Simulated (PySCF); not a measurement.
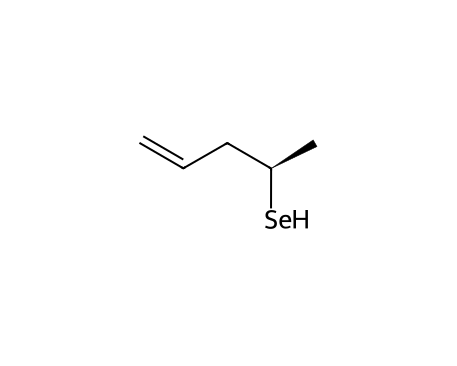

The drawing above gives the connectivity. The geometry was computed by an optimisation with PBE0-D3(BJ)/def2-SVP. No frequency run is at hand to confirm it as a minimum.

Describe the 3D structure.

Formula C₅H₁₀Se. As SMILES it reads `C=CC[C@@H](C)[SeH]`. It has no ring. Among its groups: alkene. The point group is C1. Coordination: 2 C trigonal planar; 3 C tetrahedral; 1 Se bent.

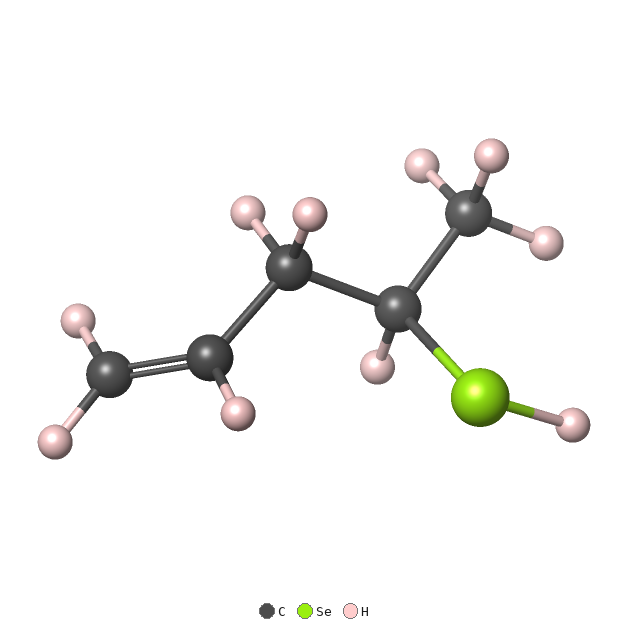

The PBE0-D3(BJ)/def2-SVP geometry optimisation behind this (16 atoms in its input) took 1.8 min (wall time) on one thread (processor not recorded).
